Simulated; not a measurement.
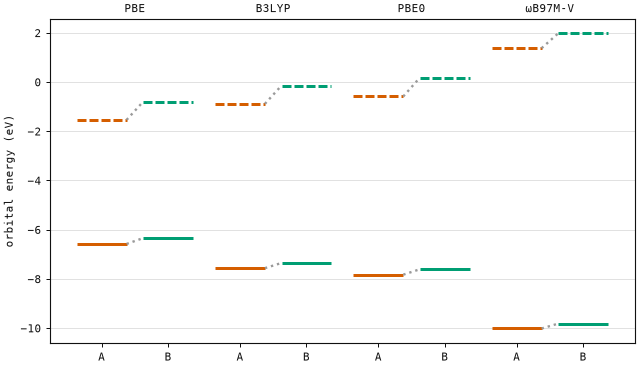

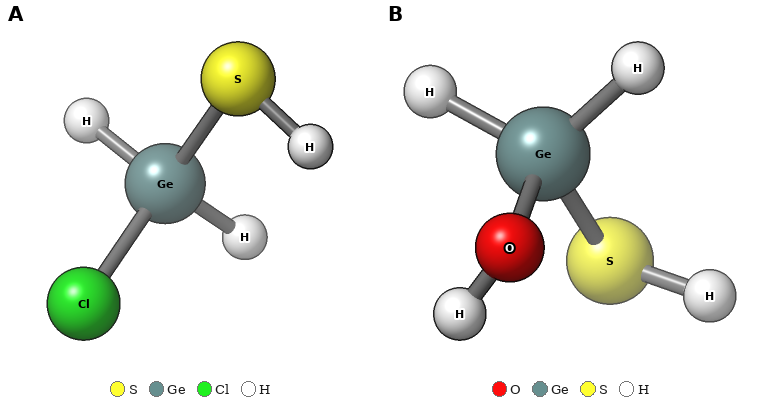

One change: A, GeH₃SCl (SMILES [SH][GeH2][Cl]), becomes B, GeH₄SO (SMILES [OH][GeH2][SH]). Cl on Ge is replaced by OH. HOMO (solid) and LUMO (dashed) computed in def2-TZVPP at PBE0-D4/def2-TZVP geometries, both minima by their frequencies, gas phase. Empty levels above zero depend strongly on the basis.

> What does the change do to HOMO and LUMO?

PBE: the HOMO rises by 0.24 eV, the LUMO rises by 0.74 eV, and the separation goes from 5.04 to 5.54 eV. B3LYP: the HOMO rises by 0.21 eV, the LUMO rises by 0.74 eV, and the separation goes from 6.68 to 7.21 eV. PBE0: the HOMO rises by 0.22 eV, the LUMO rises by 0.77 eV, and the separation goes from 7.24 to 7.79 eV. ωB97M-V: the HOMO rises by 0.20 eV, the LUMO rises by 0.60 eV, and the separation goes from 11.39 to 11.80 eV.

> Do the functionals agree on the effect?

They agree on the direction for both levels; the HOMO shift lies between 0.20 and 0.24 eV and the LUMO shift between 0.60 and 0.77 eV, while the separations themselves differ by up to 6.4 eV between functionals.
